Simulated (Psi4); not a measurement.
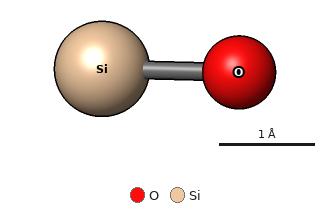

Figure 1. The structure (ball-and-stick view, seen at a tilt). Bond lengths as drawn: O–Si 1.55 Å.

Frequency calculation, with input and output: SiO

- system: SiO, SMILES O=[Si]
- method: BLYP/6-31+G*, RKS (Psi4 1.11)

The geometry was optimised with BLYP/6-31+G* (4 decimals).

## Input file (run.py)
```python
import numpy as np
from ase.calculators.psi4 import Psi4
from ase.io import read
from ase.vibrations import Vibrations

mol = read('osi.sdf')
calc = Psi4(atoms=mol, method='blyp', basis='6-31+G*', memory='1600MB', num_threads=1, charge=0, multiplicity=1, label='osi')
mol.calc = calc

vib = Vibrations(mol, delta=0.02)
vib.run()
vib.summary()
```

## File osi.sdf
```

     RDKit          3D

  2  1  0  0  0  0  0  0  0  0999 V2000
   -0.6622    0.2393   -0.3349 O   0  0  0  0  0  0  0  0  0  0  0  0
    0.6530   -0.2359    0.3302 Si  0  0  0  0  0  3  0  0  0  0  0  0
  2  1  3  0
M  CHG  2   1   1   2  -1
M  END
$$$$
```

Command:
```bash
python run.py
```

## Log
```
gradient() will perform analytic gradient computation.

   => Loading Basis Set <=

    Name: 6-31+G*
    Role: ORBITAL
    Keyword: BASIS

         ---------------------------------------------------------
                                   SCF
                              RKS Reference
                        1 Threads,   1525 MiB Core
         ---------------------------------------------------------

  ==> Geometry <==

    Molecular point group: c1
    Full point group: C_inf_v

    Geometry (in Angstrom), charge = 0, multiplicity = 1:

       Center              X                  Y                   Z               Mass
    ------------   -----------------  -----------------  -----------------  -----------------
         O           -0.836791292166     0.302344298994    -0.435892422645    15.994914619570
         SI           0.478408707834    -0.172855701006     0.249207577355    27.976926534650

  Running in c1 symmetry.

  Rotational constants: A = ************  B =      0.68311  C =      0.68311 [cm^-1]
  Rotational constants: A = ************  B =  20479.10897  C =  20479.10897 [MHz]
  Nuclear repulsion =   38.060082318160283

  Charge       = 0
  Multiplicity = 1
  Electrons    = 22
  Nalpha       = 11
  Nbeta        = 11

  ==> Algorithm <==

  SCF Algorithm Type is DF.
  DIIS enabled.
  MOM disabled.
  Fractional occupation disabled.
  Guess Type is SAD.
  Energy threshold   = 1.00e-08
  Density threshold  = 1.00e-08
  Integral threshold = 1.00e-12

  ==> Primary Basis <==

  Basis Set: 6-31+G*
    Blend: 6-31+G*
    Number of shells: 18
    Number of basis functions: 42
    Number of Cartesian functions: 42
    Spherical Harmonics?: false
    Max angular momentum: 2

  ==> DFT Potential <==

   => LibXC <=

    Version 7.1.2

   => Composite Functional: BLYP <=

    BLYP GGA Exchange-Correlation Functional

    Deriv               =              1
    GGA                 =           TRUE
    Meta                =          FALSE

    Exchange Hybrid     =          FALSE
    MP2 Hybrid          =          FALSE

   => Exchange Functionals <=

    1.0000     XC_GGA_X_B88

   => Correlation Functionals <=

    1.0000     XC_GGA_C_LYP

   => LibXC Density Thresholds  <==

    XC_GGA_C_LYP:  1.00E-14
    XC_GGA_X_B88:  1.00E-15

   => Molecular Quadrature <=

    Radial Scheme          =       TREUTLER
    Pruning Scheme         =           NONE
    Nuclear Scheme         =       TREUTLER

    Blocking Scheme        =         OCTREE
    BS radius alpha        =              1
    Pruning alpha          =              1
    Radial Points          =             75
    Spherical Points       =            302
    Total Points           =          44141
    Total Blocks           =            403
    Max Points             =            255
    Max Functions          =             42
    Weights Tolerance      =       1.00E-15

   => Loading Basis Set <=

    Name: (6-31+G* AUX)
    Role: JKFIT
    Keyword: DF_BASIS_SCF

  ==> Integral Setup <==

  DFHelper Memory: AOs need 0.004 GiB; user supplied 1.068 GiB.
  SCF_SUBTYPE=INCORE selected. In-core MEM_DF algorithm will be used.
  Using in-core AOs.

  ==> MemDFJK: Density-Fitted J/K Matrices <==

    J tasked:                   Yes
    K tasked:                    No
    wK tasked:                   No
    Memory [MiB]:              1094
    Algorithm:                 Core
    Schwarz Cutoff:           1E-12
    Mask sparsity (%):       0.1134
    Fitting Condition:        1E-10

   => Auxiliary Basis Set <=

  Basis Set: (6-31+G* AUX)
    Blend: HEAVY-AUG-CC-PVDZ-JKFIT
    Number of shells: 68
    Number of basis functions: 251
    Number of Cartesian functions: 251
    Spherical Harmonics?: false
    Max angular momentum: 3

  Cached 100.0% of DFT collocation blocks in 0.049 [GiB].

  Minimum eigenvalue in the overlap matrix is 2.3591015049E-03.
  Reciprocal condition number of the overlap matrix is 3.8757459925E-04.
    Using symmetric orthogonalization.

  ==> Pre-Iterations <==

  SCF Guess: Superposition of Atomic Densities via on-the-fly atomic UHF (no occupation information).

   -------------------------
    Irrep   Nso     Nmo
   -------------------------
     A         42      42
   -------------------------
    Total      42      42
   -------------------------

  ==> Iterations <==

                           Total Energy        Delta E     RMS |[F,P]|

   @DF-RKS iter SAD:  -364.20578997799737   -3.64206e+02   0.00000e+00
   @DF-RKS iter   1:  -364.29195804804766   -8.61681e-02   2.33062e-02 DIIS/ADIIS
   @DF-RKS iter   2:  -357.32245670484554    6.96950e+00   6.05131e-02 DIIS/ADIIS
   @DF-RKS iter   3:  -364.55013407357825   -7.22768e+00   1.58787e-02 DIIS/ADIIS
   @DF-RKS iter   4:  -364.68793620425578   -1.37802e-01   5.53671e-03 DIIS/ADIIS
   @DF-RKS iter   5:  -364.71234881825904   -2.44126e-02   1.60319e-03 DIIS/ADIIS
   @DF-RKS iter   6:  -364.71401735234349   -1.66853e-03   1.17565e-04 DIIS/ADIIS
   @DF-RKS iter   7:  -364.71403080483583   -1.34525e-05   4.51404e-05 DIIS
   @DF-RKS iter   8:  -364.71403235314330   -1.54831e-06   1.74462e-05 DIIS
   @DF-RKS iter   9:  -364.71403259670166   -2.43558e-07   2.55515e-07 DIIS
   @DF-RKS iter  10:  -364.71403259676691   -6.52562e-11   3.76564e-08 DIIS
   @DF-RKS iter  11:  -364.71403259676833   -1.42109e-12   2.26747e-09 DIIS
  Energy and wave function converged.

  ==> Post-Iterations <==

   Electrons on quadrature grid:
      Ntotal   =   22.0000038264 ; deviation = 3.826e-06

    Orbital Energies [Eh]
    ---------------------

    Doubly Occupied:

       1A    -65.537384     2A    -18.804783     3A     -5.103719
       4A     -3.524988     5A     -3.524988     6A     -3.518241
       7A     -0.850044     8A     -0.393748     9A     -0.287372
      10A     -0.287372    11A     -0.272068

    Virtual:

      12A     -0.105332    13A     -0.105332    14A     -0.013200
      15A      0.007375    16A      0.045358    17A      0.045358
      18A      0.088073    19A      0.186038    20A      0.186038
      21A      0.192299    22A      0.267574    23A      0.324806
      24A      0.328749    25A      0.328749    26A      0.416815
      27A      0.518013    28A      0.518013    29A      0.586694
      30A      0.586694    31A      0.944380    32A      1.141529
      33A      1.141529    34A      1.166628    35A      1.454782
      36A      1.747985    37A      1.747991    38A      1.947031
      39A      1.947031    40A      2.685780    41A      2.840142
      42A      3.864571

    Final Occupation by Irrep:
              A
    DOCC [    11 ]
    NA   [    11 ]
    NB   [    11 ]

  @DF-RKS Final Energy:  -364.71403259676833

   => Energetics <=

    Nuclear Repulsion Energy =             38.0600823181602834
    One-Electron Energy =                -580.3192832092481694
    Two-Electron Energy =                 206.9334500495824614
    DFT Exchange-Correlation Energy =     -29.3882817552629447
    Empirical Dispersion Energy =           0.0000000000000000
    VV10 Nonlocal Energy =                  0.0000000000000000
    Total Energy =                       -364.7140325967683339

Computation Completed

Properties will be evaluated at   0.000000,   0.000000,   0.000000 [a0]

Properties computed using the SCF density matrix

 Multipole Moments:

 ------------------------------------------------------------------------------------
     Multipole            Electronic (a.u.)      Nuclear  (a.u.)        Total (a.u.)
 ------------------------------------------------------------------------------------

 L = 1.  Multiply by 2.5417464519 to convert [e a0] to [Debye]
 Dipole X            :          1.0228929            0.0064091            1.0293021
 Dipole Y            :         -0.3695854           -0.0023157           -0.3719011
 Dipole Z            :          0.5328345            0.0033386            0.5361731
 Magnitude           :                                                    1.2187103

 ------------------------------------------------------------------------------------

	total time  =          1 seconds =       0.02 minutes

         ------------------------------------------------------------
                                   SCF GRAD
         ------------------------------------------------------------

  ==> Geometry <==

    Molecular point group: c1
    Full point group: C_inf_v

    Geometry (in Angstrom), charge = 0, multiplicity = 1:

       Center              X                  Y                   Z               Mass
    ------------   -----------------  -----------------  -----------------  -----------------
         O           -0.836791292166     0.302344298994    -0.435892422645    15.994914619570
         SI           0.478408707834    -0.172855701006     0.249207577355    27.976926534650

  Nuclear repulsion =   38.060082318160283

  ==> Basis Set <==

  Basis Set: 6-31+G*
    Blend: 6-31+G*
    Number of shells: 18
    Number of basis functions: 42
    Number of Cartesian functions: 42
    Spherical Harmonics?: false
    Max angular momentum: 2

  ==> DFJKGrad: Density-Fitted SCF Gradients <==

    Gradient:                    1
    J tasked:                  Yes
    K tasked:                   No
    wK tasked:                  No
    Integrals threads:           1
    Memory [MiB]:             1144
    Schwarz Cutoff:          1E-12
    Fitting Condition:       1E-10

   => Auxiliary Basis Set <=

  Basis Set: (6-31+G* AUX)
    Blend: HEAVY-AUG-CC-PVDZ-JKFIT
    Number of shells: 68
    Number of basis functions: 251
    Number of Cartesian functions: 251
    Spherical Harmonics?: false
    Max angular momentum: 3

  ==> DFT Potential <==

   => LibXC <=

    Version 7.1.2

   => Composite Functional: BLYP <=

    BLYP GGA Exchange-Correlation Functional

    Deriv               =              1
    GGA                 =           TRUE
    Meta                =          FALSE

    Exchange Hybrid     =          FALSE
    MP2 Hybrid          =          FALSE

   => Exchange Functionals <=

    1.0000     XC_GGA_X_B88

   => Correlation Functionals <=

    1.0000     XC_GGA_C_LYP

   => LibXC Density Thresholds  <==

    XC_GGA_C_LYP:  1.00E-14
    XC_GGA_X_B88:  1.00E-15

   => Molecular Quadrature <=

    Radial Scheme          =       TREUTLER
    Pruning Scheme         =           NONE
    Nuclear Scheme         =       TREUTLER

    Blocking Scheme        =         OCTREE
    BS radius alpha        =              1
    Pruning alpha          =              1
    Radial Points          =             75
    Spherical Points       =            302
    Total Points           =          44141
    Total Blocks           =            403
    Max Points             =            255
    Max Functions          =             42
    Weights Tolerance      =       1.00E-15

  -Total Gradient:
     Atom            X                  Y                   Z
    ------   -----------------  -----------------  -----------------
       1       -0.006779077388     0.002449374423    -0.003531282926
       2        0.006816713140    -0.002462972743     0.003550887742

	total time  =          0 seconds =       0.00 minutes
```

## Standard output
```
---------------------
  #    meV     cm^-1
---------------------
  0    2.9i     23.0i
  1    2.0i     16.2i
  2    0.0i      0.1i
  3    0.1       0.4
  4    0.1       0.5
  5  143.6    1158.3
---------------------
Zero-point energy: 0.072 eV
```

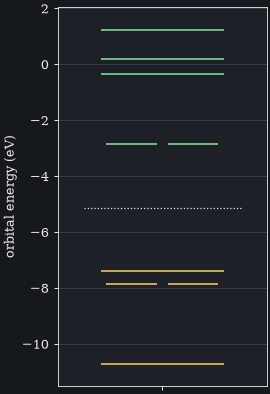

Figure 2. Orbital energies near the frontier; the dotted line parts filled from empty levels, and levels within 0.02 eV of each other stand side by side. Highest filled −7.40 eV, lowest empty −2.84 eV, 4.56 eV apart.

## Results in brief

| quantity | value |
| --- | --- |
| outcome | converged |
| total energy | −364.714097 hartree |
| basis functions | 42 |
| HOMO | −7.40 eV |
| LUMO | −2.84 eV |
| dipole moment | 3.07 D |
| hardware | 1 thread of AMD EPYC (Zen 5), 32 GiB of memory available, shared host |
| wall time | 11 s |
| peak memory | 0.36 GiB |
